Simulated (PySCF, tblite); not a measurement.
**C4H11GeNS: geometry, infrared bands and NMR shifts**

What infrared bands and NMR shifts should C4H11GeNS (`CC/C(CS)=[N]/[GeH3]`) show?

Computed with tblite 0.8.0 and PySCF 2.14.0, with density-fitted response routines of our own, on a single molecule in the gas phase. Atoms count from 0, in the outputs and in this text.

## Step 1: The starting structure

18 atoms, charge 0, multiplicity 1; geometry from: force field or distance geometry start.

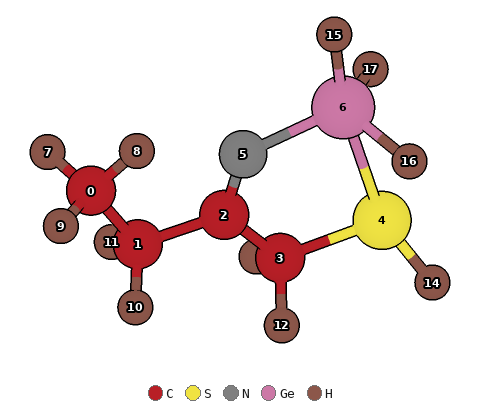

The starting geometry (carbon red, sulfur yellow, nitrogen grey, germanium pink, hydrogen brown), atoms numbered.

## Step 2: Relaxing the molecule with GFN2-xTB

The job: settings as JSON, then the geometry in Å.

```
{"job": {"kind": "relax", "xc": "GFN2-xTB", "basis": "xTB"}, "charge": 0, "multiplicity": 1}
C     -1.697000     1.856800    -0.574800
C     -1.750000     0.381400    -0.284800
C     -0.344000    -0.120800    -0.033400
C     -0.160600    -1.524700     0.262700
S      1.530300    -2.065700     0.554200
N      0.593900     0.693500    -0.111000
Ge     2.369500     0.319500     0.139700
H     -1.913600     2.084800    -1.626500
H     -0.646800     2.180900    -0.347100
H     -2.361800     2.449800     0.119100
H     -2.387000     0.243100     0.633200
H     -2.170900    -0.184400    -1.158900
H     -0.810700    -1.863700     1.142100
H     -0.563100    -2.132300    -0.597100
H      1.486200    -3.270400     1.268100
H      3.111500     1.687600    -0.053900
H      2.733700    -0.103000     1.596800
H      2.971700    -0.626000    -0.939800
```

The run is started by

```console
$ OMP_NUM_THREADS=1 python probes_run.py task.json out
```

The driver reads the jobs from task.json and runs them one after another.

Standard output:

```text
step      E/eV     max force
  0    -604.14751    3.970
  1    -604.52176    1.314
  2    -604.66534    0.744
  3    -604.76120    1.029
  4    -604.87156    0.969
  5    -604.95704    0.749
  6    -605.02012    0.553
  7    -605.07496    0.551
  8    -605.12466    0.495
  9    -605.16573    0.404
 10    -605.18975    0.328
 11    -605.20422    0.249
 12    -605.21636    0.248
 13    -605.22698    0.264
 14    -605.23426    0.173
 15    -605.23854    0.137
 16    -605.24177    0.122
 17    -605.24546    0.176
 18    -605.24894    0.154
 19    -605.25148    0.098
 20    -605.25327    0.091
 21    -605.25472    0.086
 22    -605.25584    0.082
 23    -605.25664    0.062
 24    -605.25735    0.069
 25    -605.25824    0.081
 26    -605.25944    0.104
 27    -605.26091    0.112
 28    -605.26258    0.099
 29    -605.26463    0.111
 30    -605.26770    0.136
 31    -605.27260    0.158
 32    -605.27863    0.201
 33    -605.28559    0.218
 34    -605.29179    0.443
 35    -605.29334    0.394
 36    -605.30415    0.196
 37    -605.31046    0.318
 38    -605.32084    0.486
 39    -605.32893    0.311
 40    -605.33876    0.395
 41    -605.34440    0.213
 42    -605.34940    0.205
 43    -605.35599    0.257
 44    -605.36371    0.223
 45    -605.37009    0.163
 46    -605.37401    0.112
 47    -605.37648    0.109
 48    -605.37832    0.122
 49    -605.38039    0.143
 50    -605.38281    0.111
 51    -605.38585    0.097
 52    -605.38748    0.094
 53    -605.38944    0.100
 54    -605.39201    0.112
 55    -605.39473    0.115
 56    -605.39736    0.107
 57    -605.39973    0.123
 58    -605.40208    0.108
 59    -605.40483    0.150
 60    -605.40783    0.150
 61    -605.41041    0.126
 62    -605.41210    0.113
 63    -605.41344    0.129
 64    -605.41478    0.100
 65    -605.41711    0.101
 66    -605.41870    0.102
 67    -605.42078    0.076
 68    -605.42201    0.066
 69    -605.42311    0.062
 70    -605.42412    0.084
 71    -605.42527    0.079
 72    -605.42638    0.061
 73    -605.42738    0.057
 74    -605.42828    0.061
 75    -605.42907    0.073
 76    -605.42977    0.070
 77    -605.43052    0.067
 78    -605.43148    0.067
 79    -605.43262    0.096
 80    -605.43410    0.110
 81    -605.43603    0.105
 82    -605.43798    0.099
 83    -605.43911    0.093
 84    -605.44014    0.079
 85    -605.44104    0.086
 86    -605.44182    0.065
 87    -605.44253    0.058
 88    -605.44300    0.052
 89    -605.44355    0.050
 90    -605.44411    0.052
 91    -605.44468    0.045
 92    -605.44513    0.046
 93    -605.44548    0.050
 94    -605.44583    0.043
 95    -605.44627    0.046
 96    -605.44690    0.060
 97    -605.44777    0.067
 98    -605.44882    0.076
 99    -605.44985    0.076
100    -605.45080    0.095
101    -605.45177    0.081
102    -605.45260    0.075
103    -605.45372    0.079
104    -605.45513    0.068
105    -605.45659    0.073
106    -605.45770    0.072
107    -605.45865    0.075
108    -605.45934    0.080
109    -605.46032    0.085
110    -605.46205    0.124
111    -605.46427    0.141
112    -605.46540    0.082
113    -605.46607    0.049
114    -605.46651    0.055
115    -605.46676    0.049
116    -605.46706    0.046
117    -605.46733    0.048
118    -605.46757    0.043
119    -605.46792    0.056
120    -605.46835    0.053
121    -605.46884    0.057
122    -605.46949    0.050
123    -605.47039    0.069
124    -605.47150    0.081
125    -605.47251    0.098
126    -605.47280    0.123
127    -605.47411    0.071
128    -605.47495    0.066
129    -605.47623    0.090
130    -605.47753    0.111
131    -605.47903    0.102
132    -605.47962    0.109
133    -605.48059    0.078
134    -605.48104    0.041
135    -605.48132    0.035
136    -605.48171    0.038
137    -605.48191    0.040
138    -605.48216    0.041
139    -605.48234    0.039
140    -605.48249    0.040
141    -605.48269    0.042
142    -605.48313    0.054
143    -605.48366    0.062
144    -605.48422    0.061
145    -605.48481    0.053
146    -605.48541    0.050
147    -605.48593    0.040
148    -605.48633    0.044
149    -605.48663    0.044
150    -605.48692    0.034
151    -605.48719    0.027
152    -605.48733    0.024
153    -605.48751    0.021
154    -605.48764    0.025
155    -605.48778    0.025
156    -605.48795    0.027
157    -605.48813    0.031
158    -605.48828    0.026
159    -605.48838    0.021
160    -605.48846    0.017
161    -605.48853    0.018
162    -605.48861    0.024
163    -605.48871    0.025
164    -605.48882    0.019
165    -605.48892    0.022
166    -605.48899    0.022
167    -605.48906    0.020
168    -605.48916    0.023
169    -605.48931    0.026
170    -605.48954    0.030
171    -605.48981    0.036
172    -605.49011    0.044
173    -605.49045    0.060
174    -605.49087    0.067
175    -605.49134    0.057
176    -605.49171    0.049
177    -605.49206    0.043
178    -605.49225    0.037
179    -605.49242    0.033
180    -605.49258    0.022
181    -605.49267    0.026
182    -605.49275    0.022
183    -605.49282    0.017
184    -605.49290    0.016
185    -605.49296    0.014
186    -605.49301    0.016
187    -605.49306    0.015
188    -605.49310    0.013
189    -605.49312    0.012
190    -605.49315    0.016
191    -605.49319    0.020
192    -605.49325    0.024
193    -605.49334    0.023
194    -605.49343    0.019
195    -605.49353    0.019
196    -605.49362    0.019
197    -605.49369    0.022
198    -605.49375    0.017
199    -605.49379    0.016
200    -605.49383    0.014
201    -605.49387    0.017
202    -605.49389    0.016
203    -605.49391    0.008
```

Step by step: (not every step is listed)

```csv
step,energy from step 0 (eV),largest force (eV/Å)
0,0.0000,3.9699
1,-0.3742,1.3144
2,-0.5178,0.7438
3,-0.6137,1.0291
4,-0.7241,0.9695
5,-0.8095,0.7492
6,-0.8726,0.5529
7,-0.9275,0.5514
8,-0.9771,0.4948
27,-1.1134,0.1119
46,-1.2265,0.1118
65,-1.2696,0.1011
84,-1.2926,0.0788
103,-1.3062,0.0788
122,-1.3220,0.0498
141,-1.3352,0.0422
160,-1.3410,0.0173
179,-1.3449,0.0334
198,-1.3462,0.0171
199,-1.3463,0.0162
200,-1.3463,0.0145
201,-1.3464,0.0168
202,-1.3464,0.0161
203,-1.3464,0.0081
```

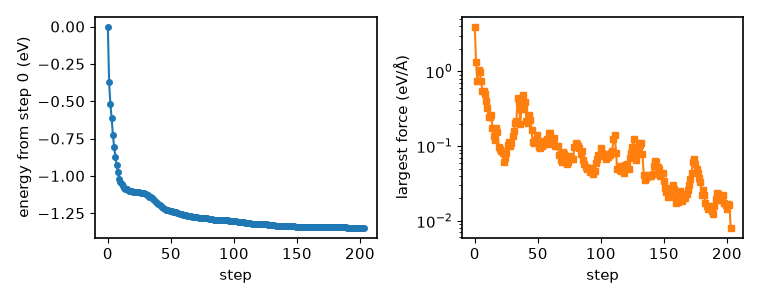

Energy and largest force along the relaxation.

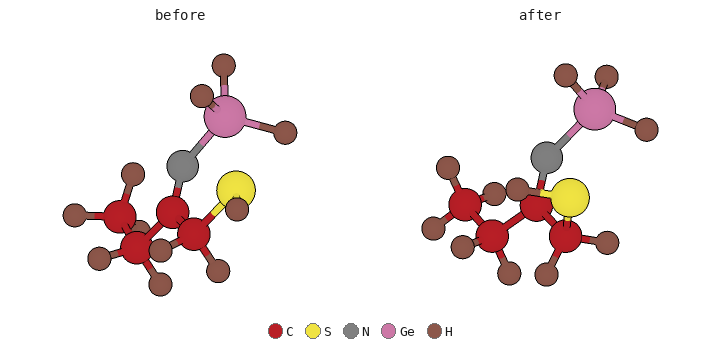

Before and after, at one scale.

Distances of close pairs at the start and the end, largest changes first:

```csv
bond,before (Å),after (Å),change (Å)
S4–Ge6,2.562,3.262,+0.700
Ge6–H15,1.568,1.494,-0.074
Ge6–H16,1.560,1.490,-0.071
C2–C3,1.446,1.515,+0.069
S4–H14,1.401,1.333,-0.068
C3–H12,1.145,1.090,-0.055
Ge6–H17,1.556,1.501,-0.055
C0–H9,1.129,1.087,-0.042
```

The final coordinates are the input of the step that follows.

## Step 3: Vibrational analysis with GFN2-xTB

The job: settings as JSON, then the geometry in Å.

```
{"job": {"kind": "ir", "xc": "GFN2-xTB", "basis": "xTB"}, "charge": 0, "multiplicity": 1}
C     -1.692582     1.841234    -0.162696
C     -1.631288     0.322447    -0.114108
C     -0.224468    -0.211058    -0.158213
C     -0.134899    -1.723865    -0.164715
S      1.027670    -2.329737     1.099561
N      0.759980     0.561612    -0.178024
Ge     2.549847     0.260170    -0.171322
H     -1.232469     2.204970    -1.076952
H     -1.148837     2.263734     0.677390
H     -2.725379     2.178847    -0.124958
H     -2.103247    -0.045424     0.802630
H     -2.183614    -0.108380    -0.954809
H     -1.103426    -2.197136    -0.005577
H      0.286443    -2.064117    -1.112259
H      0.434465    -1.734121     2.133511
H      3.060197     1.439595    -0.933688
H      2.996550     0.345524     1.247106
H      3.056298    -0.997979    -0.814533
```

Standard output:

```text
mode    cm-1     km/mol
  1      36.8      2.28
  2      81.3      2.00
  3     101.4      2.63
  4     131.8      3.44
  5     175.1      0.63
  6     181.3      6.83
  7     209.5      5.25
  8     211.3     10.58
  9     246.6     17.51
 10     376.4      1.64
 11     438.9     20.47
 12     480.7     38.69
 13     543.6     78.17
 14     580.0    125.88
 15     654.2     60.52
 16     720.9      1.82
 17     768.3    298.00
 18     784.4     62.86
 19     801.3      7.50
 20     822.0    141.85
 21     862.4    114.25
 22     879.4      7.84
 23     925.8     13.19
 24    1030.2     43.92
 25    1056.6      7.66
 26    1071.0     21.21
 27    1112.2     12.02
 28    1145.2     14.88
 29    1216.6     12.18
 30    1233.8      0.50
 31    1322.4      7.98
 32    1408.5      5.12
 33    1420.7      4.79
 34    1450.2      8.27
 35    1482.7      4.15
 36    1497.0      4.59
 37    1730.9    238.39
 38    1951.3    207.98
 39    2045.7    414.12
 40    2084.3    414.46
 41    2419.8    120.77
 42    2934.7     22.97
 43    2954.8     21.57
 44    2979.7      6.13
 45    2983.2     18.00
 46    3039.3     41.13
 47    3054.0     23.74
 48    3059.5     15.06
```

The strongest bands and the atoms that carry them (share of the mass-weighted mode):

```csv
cm⁻¹,km/mol,atoms
580,125.9,"H16 33 %, H15 33 %, H17 12 %, N5 10 %"
768,298.0,"H16 34 %, H15 25 %, H17 24 %"
822,141.8,"H16 48 %, H17 25 %, H15 23 %"
1731,238.4,"C2 57 %, N5 41 %"
1951,208.0,H17 85 %
2046,414.1,"H15 70 %, H16 16 %, H17 12 %"
2084,414.5,"H16 75 %, H15 22 %"
2420,120.8,H14 97 %
```

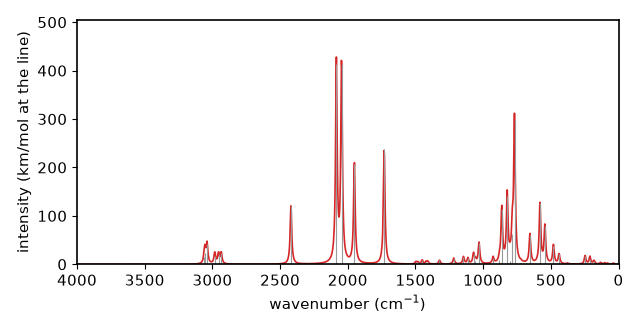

The infrared spectrum from these modes, unscaled. Lines are broadened to a width of 14 cm⁻¹ (Lorentzian).

## Step 4: Shielding tensors: PBE0/pcSseg-1

Same as in step 3 but for these lines:

```diff
@@ -1,2 +1,2 @@
-{"job": {"kind": "ir", "xc": "GFN2-xTB", "basis": "xTB"}, "charge": 0, "multiplicity": 1}
+{"job": {"kind": "nmr", "xc": "PBE0", "basis": "pcSseg-1"}, "charge": 0, "multiplicity": 1}
 C     -1.692582     1.841234    -0.162696
```

Method: GIAO PBE0/pcSseg-1 NMR shielding, non-relativistic, gas phase.

Standard output:

```text
coarse grid: 66768 points
cycle   1  E = -2687.9473427223  dE =  4.664e-02  |g| = 9.640e-01  |ddm| = 3.927e+00
cycle   2  E = -2687.8363631084  dE =  1.110e-01  |g| = 1.165e+00  |ddm| = 1.551e+00
cycle   3  E = -2688.0249521666  dE = -1.886e-01  |g| = 3.049e-01  |ddm| = 1.203e+00
cycle   4  E = -2688.0440061020  dE = -1.905e-02  |g| = 7.345e-02  |ddm| = 2.953e-01
cycle   5  E = -2688.0448673548  dE = -8.613e-04  |g| = 1.311e-02  |ddm| = 7.390e-02
cycle   6  E = -2688.0449080069  dE = -4.065e-05  |g| = 4.635e-03  |ddm| = 1.987e-02
cycle   7  E = -2688.0449131235  dE = -5.117e-06  |g| = 8.754e-04  |ddm| = 5.552e-03
final grid: 139704 points
cycle   8  E = -2688.0449416200  dE =  5.152e-08  |g| = 1.091e-03  |ddm| = 3.218e-03
cycle   9  E = -2688.0449412002  dE =  4.198e-07  |g| = 1.748e-03  |ddm| = 3.088e-03
cycle  10  E = -2688.0449418975  dE = -6.973e-07  |g| = 2.693e-04  |ddm| = 1.894e-03
cycle  11  E = -2688.0449419131  dE = -1.563e-08  |g| = 4.130e-05  |ddm| = 2.398e-04
cycle  12  E = -2688.0449419135  dE = -4.393e-10  |g| = 7.528e-06  |ddm| = 5.736e-05
converged SCF energy = -2688.0449419135

GIAO shielding tensors (ppm)
atom      isotropic    diamagn.    paramagn.     s11        s22        s33       span
  0 C      174.725     244.915     -70.190    169.761    172.919    181.495     11.734
  1 C      146.320     252.096    -105.776    131.083    134.300    173.576     42.493
  2 C        1.411     256.803    -255.393    -96.058    -16.773    117.063    213.121
  3 C      150.703     251.882    -101.179    126.647    151.117    174.346     47.699
  4 S      586.896    1056.515    -469.620    443.761    538.833    778.092    334.331
  5 N      -89.954     333.868    -423.822   -422.512   -143.624    296.275    718.787
  6 Ge    1506.477    2755.927   -1249.450   1389.665   1503.647   1626.118    236.453
  7 H       30.520      29.985       0.535     26.213     28.916     36.432     10.219
  8 H       30.470      30.304       0.166     25.886     29.404     36.120     10.233
  9 H       30.890      27.572       3.318     26.070     28.355     38.245     12.174
 10 H       29.504      31.985      -2.482     25.201     30.471     32.839      7.638
 11 H       29.341      31.451      -2.110     24.748     30.299     32.975      8.227
 12 H       28.243      31.612      -3.369     22.002     28.099     34.629     12.627
 13 H       28.748      30.993      -2.244     26.147     26.401     33.697      7.549
 14 H       30.295      31.313      -1.018     23.793     28.430     38.663     14.869
 15 H       26.991      29.337      -2.346     19.811     22.442     38.721     18.910
 16 H       26.916      29.455      -2.539     20.510     23.282     36.957     16.447
 17 H       26.621      29.295      -2.674     18.843     24.160     36.860     18.017
```

Wall time 28 s (1 thread of Intel Xeon 6975P-C, shared host); peak memory 0.86 GiB.

The references, computed at this level on geometries of the same kind, shield at (ppm): 1H TMS 31.72, 13C TMS 186.9, 15N NH3 267.7, 33S CS2 504, 73Ge GeMe4 1331. Their shielding less the atom's gives the shift. The references are single molecules in the gas phase, so shifts against H2O, NH3, PH3, H3PO4 or CFCl3 are not on the usual liquid scales and can be off by tens of ppm. Atoms listed in one row are averaged.

```csv
atoms,environment,σ (ppm),δ (ppm)
C2,C=N carbon,1.4,185.5
C1,sp3 CH2,146.3,40.6
C3,sp3 CH2 bonded to S,150.7,36.2
C0,methyl carbon,174.7,12.2
"H15, H16, H17",hydrogen on a germanium bonded to N,26.84,4.87
"H12, H13",hydrogen on an sp3 CH2 bonded to S,28.50,3.22
"H10, H11",hydrogen on an sp3 CH2,29.42,2.29
H14,hydrogen on a thiol sulfur,30.30,1.42
"H7, H8, H9",hydrogen on a methyl carbon,30.63,1.09
S4,thiol sulfur,587,-83
N5,imine nitrogen,-90.0,357.7
Ge6,"germanium bonded to N, 3 H",1506,-176
```

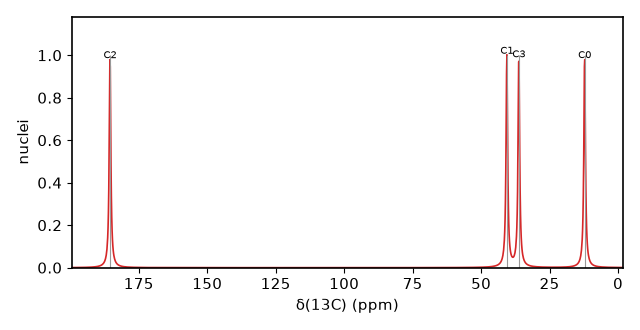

13C lines at the computed shifts, without couplings. Lines are broadened to a width of 0.69 ppm (Lorentzian).

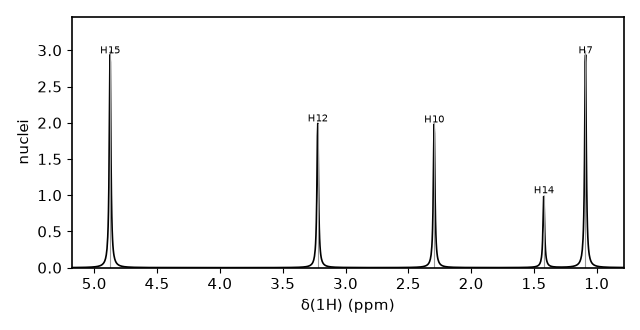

1H lines at the computed shifts, without couplings. Lines are broadened to a width of 0.02 ppm (Lorentzian).

The run also stored atomic charges by several schemes (e):

```csv
atoms,Mulliken,IAO,Hirshfeld,ESP fit
C0,-0.22,-0.41,-0.12,-0.32
C1,-0.24,-0.28,-0.07,0.00
C2,0.05,0.19,0.09,0.46
C3,-0.28,-0.38,-0.08,-0.40
S4,-0.11,-0.03,-0.01,-0.26
N5,-0.64,-0.52,-0.24,-0.49
Ge6,0.42,0.60,0.31,0.29
```

ESP fit charges:

C0 -0.32; C1 0.00; C2 0.46; C3 -0.40; S4 -0.26; N5 -0.49; Ge6 0.29; H7 0.09; H8 0.08; H9 0.09; H10 0.05; H11 0.02; H12 0.11; H13 0.23; H14 0.22; H15 -0.07; H16 -0.04; H17 -0.04

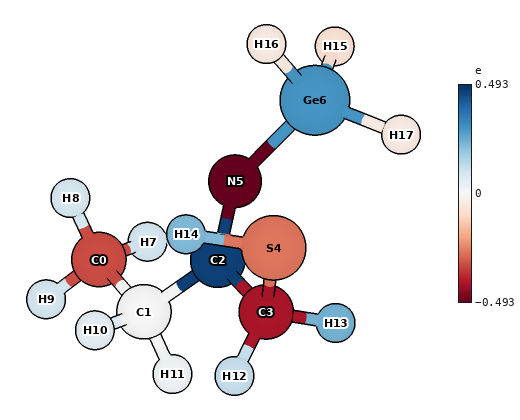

ESP fit charges, as colours on the atoms.

Mayer bond orders: C0–C1 1.09, C1–C2 0.96, C2–C3 0.94, C3–S4 1.03, C2–N5 1.95, N5–Ge6 0.87.

## Step 5: Summary of results

| quantity | value |
| --- | --- |
| strongest single infrared mode (GFN2-xTB) | 2084 cm⁻¹, 414 km/mol |
| zero-point energy (GFN2-xTB) | 83.9 kcal/mol |
| 13C shifts against TMS (PBE0/pcSseg-1) | 185.5, 40.6, 36.2, 12.2 ppm |
| 1H shifts against TMS (PBE0/pcSseg-1, means over atoms taken as alike) | 4.87, 3.22, 2.29, 1.42, 1.09 ppm |
| 33S shifts against CS2 (PBE0/pcSseg-1) | -83 ppm |
| 15N shifts against NH3 (PBE0/pcSseg-1) | 357.7 ppm |
| 73Ge shifts against GeMe4 (PBE0/pcSseg-1) | -176 ppm |

Over 203 steps the energy fell by 1.346 eV; of the close pairs, S4–Ge6 changed most, 2.562 to 3.262 Å. No mode is imaginary among the 48: a minimum at this level. The strongest single mode, at 2084 cm⁻¹, moves mainly H16. GFN2-xTB is a fitted tight-binding method: band positions and strengths are rough. Its intensities can rank the bands wrongly. At PBE0/pcSseg-1: The largest span, 719 ppm, is at N5, where the paramagnetic term is -424 ppm. Spin-orbit coupling is left out, which matters for shieldings and couplings at and beside the heavy atoms.
